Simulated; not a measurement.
CO2: several calculations on one system

**1. Relaxation**

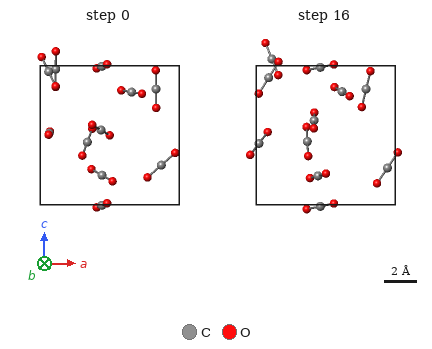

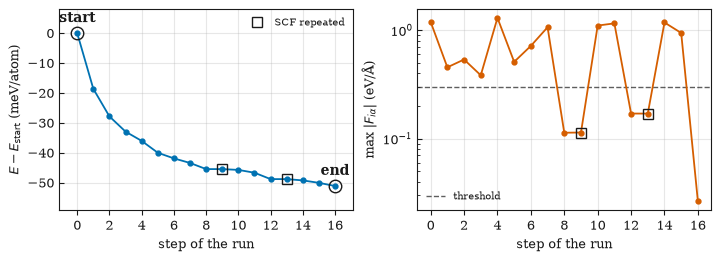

First and last geometry of a relaxation of an amorphous cell of composition CO2, with the history of the run. Style: ball-and-stick. Shown: the cell of the calculation (origin shifted), along the b axis.

The cell holds 10 CO2. The run prepares the start of a later molecular dynamics calculation, from a guessed geometry.

The calculation used an electronic-structure code, DFT PBE-D3(BJ), scalar-relativistic, plane waves, PAW. Settings: plane-wave cutoff 420 eV; k-point mesh 1 × 1 × 1; occupations fermi dirac; smearing width 0.02 eV; no spin polarisation; atoms relaxed in a fixed cell; force threshold 0.3 eV/Å; at most 15 steps.

### What do the curves and the structures tell?

It converged. Over 14 accepted moves (16 points after the start) the energy falls by 51.1 meV per atom. Largest force component: 1.2 eV/Å at the start, 0.026 eV/Å at the end. 2 steps only repeated the SCF at the same geometry. The forces were under the threshold at step 8 (counted from 0), but the run went on from there. The atom that moves furthest is an O atom (1.81 Å along [−1 1 2]). Largest moves by element: O 1.81 Å, C 1.00 Å. The cell doesn't change. Among the contacts that change: C–O 1.179 → 1.170 Å. Cost: 46 s on 1 thread of Intel(R) Xeon(R) 6975P-C (Granite Rapids), on a shared host, peak memory 0.63 GiB.

Limits of the set-up: the program's low-accuracy preset was used.

**2. Dynamics**

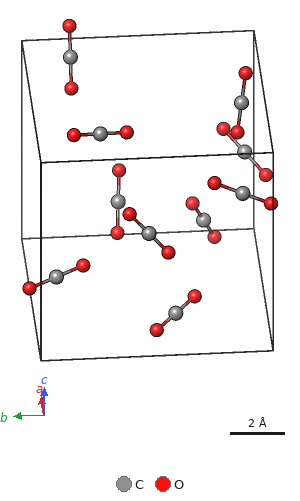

Starting frame of a dynamics run of a periodic cell with 10 CO2 at 1.107 g/cm³. A ball-and-stick model of the simulation cell, seen from a free direction.

All numbers below come from DFT PBE-D3(BJ), scalar-relativistic, plane waves, PAW.

Input
```yaml
accuracy: low
crystal:
  lattice:
    - [8.706588, 0.0, 0.0]
    - [0.0, 8.706588, 0.0]
    - [0.0, 0.0, 8.706588]
  atoms:
    - { symbol: C, position: [0.92692161, 0.22276071, 0.09970127] }
    - { symbol: O, position: [0.88104001, 0.27427821, 0.21494245] }
    - { symbol: O, position: [0.97311596, 0.17206714, -0.01586447] }
    - { symbol: C, position: [0.18191966, 0.51934489, 0.50655669] }
    - { symbol: O, position: [0.17640294, 0.60326012, 0.61132571] }
    - { symbol: O, position: [0.18823635, 0.43549972, 0.4016617] }
    - { symbol: C, position: [0.60453219, 0.08616567, 0.88369162] }
    - { symbol: O, position: [0.63599668, 0.06550542, 1.01266175] }
    - { symbol: O, position: [0.57400868, 0.1062533, 0.75440355] }
    - { symbol: C, position: [0.83394501, 0.05342918, 0.49257551] }
    - { symbol: O, position: [0.77112242, -0.0326099, 0.41066843] }
    - { symbol: O, position: [0.89684821, 0.13933428, 0.57457436] }
    - { symbol: C, position: [0.25849289, 0.91206325, 0.25956981] }
    - { symbol: O, position: [0.20097841, 1.03246105, 0.24352663] }
    - { symbol: O, position: [0.316201, 0.79185747, 0.27604732] }
    - { symbol: C, position: [0.43144405, 0.70841196, 0.86504374] }
    - { symbol: O, position: [0.48635984, 0.590216, 0.8327593] }
    - { symbol: O, position: [0.37712433, 0.82693003, 0.89802679] }
    - { symbol: C, position: [0.75813959, 0.60465491, 0.31644926] }
    - { symbol: O, position: [0.83269161, 0.59486411, 0.42772169] }
    - { symbol: O, position: [0.6830982, 0.61419714, 0.20523701] }
    - { symbol: C, position: [0.27562364, 0.39651649, 0.03993553] }
    - { symbol: O, position: [0.17766338, 0.48645535, 0.01963105] }
    - { symbol: O, position: [0.373311, 0.30682196, 0.06059701] }
    - { symbol: C, position: [0.90404662, 0.79823774, -0.0345673] }
    - { symbol: O, position: [0.97472439, 0.79662745, 0.07961596] }
    - { symbol: O, position: [0.83299112, 0.80023614, -0.14862044] }
    - { symbol: C, position: [0.23064752, 0.11140065, 0.65795205] }
    - { symbol: O, position: [0.23271186, 0.23295589, 0.71503705] }
    - { symbol: O, position: [0.22902233, -0.01033744, 0.60111358] }
basis:
  ecutwfc: 420.0
kpoints:
  mp_grid: { grid: [1, 1, 1] }
hamiltonian:
  xc: pbe
  dispersion: d3bj
scf:
  occupations: { method: fermi_dirac, width: 0.02 }
  lower_state_search: "off"
md:
  timestep: 1
  n_steps: 160
  ensemble: nvt_langevin
  temperature: 300.0
  initial_velocities: maxwell_boltzmann
  seed: 816744
  friction: 0.02
```

Command:
```bash
dft run input.yaml --threads 1 --pin off --max-ram 3072MiB --backend cpu --events-out ev --progress --plain --runs-dir out
```

Predict how the run goes.

Answer. The mean temperature in the second half is 310 K (standard deviation 30 K). The potential energy still changes at the end, so equilibrium isn't shown. The potential energy in the second half lies on average 27.3 meV per atom above the first frame. Root-mean-square distances from the starting positions over the second half, with the common drift of all atoms taken out: O 0.39 Å, C 0.32 Å. The heavy atoms stay within a fraction of a molecule's size of their starting places; so short a run doesn't tell a liquid from a solid.

Along the run (each row but the first and the last is the mean over the interval that it begins):

```csv
time (fs),potential energy (meV/atom),T (K)
0.0,0.0,290
20.0,13.8,215
40.0,14.9,218
60.0,18.4,243
80.0,20.4,278
100.0,24.6,323
120.0,31.1,310
140.0,32.5,331
160.0,41.0,296
```

The paths of the atoms:

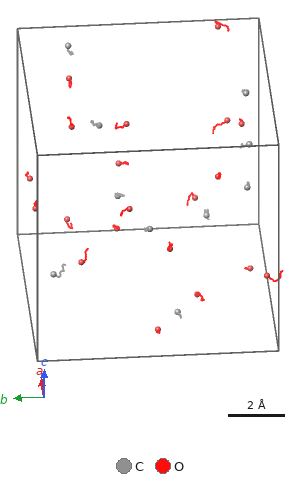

Limits of the set-up: the program's low-accuracy preset was used.

**3. Energy conservation**

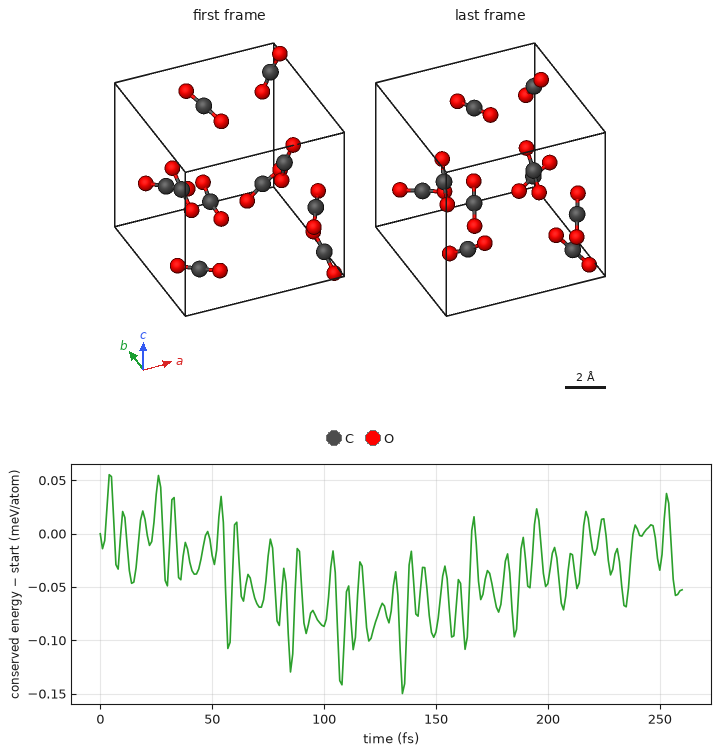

Molecular dynamics of a periodic cell with 10 CO2 at 1.107 g/cm³, 260 fs long. It starts from the last geometry of an earlier run, with fresh velocities. Style: ball-and-stick. Shown: the simulation cell, from a free direction.

The calculation used an electronic-structure code, DFT PBE-D3(BJ), scalar-relativistic, plane waves, PAW. Settings: plane-wave cutoff 420 eV; k-point mesh 1 × 1 × 1; Fermi-Dirac smearing 0.02 eV; low-accuracy preset; Nosé-Hoover thermostat (NVT); set temperature 300 K; time step 1 fs; thermostat time 50.0 fs.

Q: Is this trajectory numerically sound?

A: The conserved quantity stays between −0.15 and 0.055 meV per atom of its start. A straight-line fit has a slope that amounts to −0.0063 meV per atom over 260 fs (under 0.1 % of the mean kinetic energy), and the ripple about it is 0.7 % of the kinetic energy's fluctuation. With a drift under 2 % and a ripple under 7 %, the integration is accurate. The mean temperature in the second half is 281 K (standard deviation 43 K). The potential energy in the second half lies on average 9.1 meV per atom below the first frame.

Limits of the set-up: the program's low-accuracy preset was used.

The run took 9.7 min on 1 thread of Intel(R) Xeon(R) 6975P-C (Granite Rapids), with other jobs on the host, peak memory 0.65 GiB.
